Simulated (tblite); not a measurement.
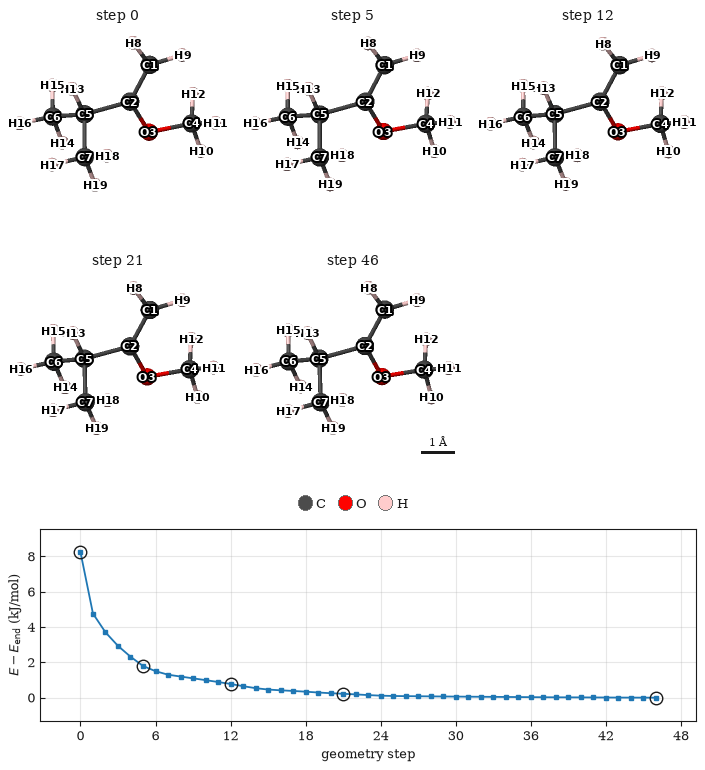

Frames of a relaxation of C₆H₁₂O, marked on the history of the run. Style: ball-and-stick. Shown at a tilt.

Computed with tblite 0.8.0, GFN2-xTB geometry optimisation, gas phase. 

Q: What happens along the run?

A: After 46 geometry steps the energy has fallen by 8.25 kJ/mol. The atom that moves furthest after the best rigid fit is H10 (0.14 Å). By element the largest moves are H 0.14 Å, C 0.08 Å, O 0.08 Å. Some distances before and after: C2–O3 1.394 → 1.364 Å, C1–H8 1.093 → 1.074 Å, C4–H12 1.080 → 1.095 Å, C1–C2 1.341 → 1.327 Å. Among the angles between lasting bonds that change: H11–C4–H12 111.8° → 109.1°, C5–C7–H19 112.3° → 109.9°, O3–C2–C5 113.5° → 111.1°. From step 0 to 5: H10 moves most (0.05 Å), energy −6.45 kJ/mol. From step 5 to 12: H10 moves most (0.04 Å), energy −1.02 kJ/mol. From step 12 to 21: H atoms move most (0.05 Å), energy −0.56 kJ/mol. From step 21 to 46: H19 moves most (0.04 Å), energy −0.22 kJ/mol.

Run time: the GFN2-xTB geometry optimisation behind this (19 atoms in its input) took 0.2 s (wall time) on one thread of Arm Neoverse V2, with a peak memory of 0.18 GiB. The host was shared, so the time is rough.
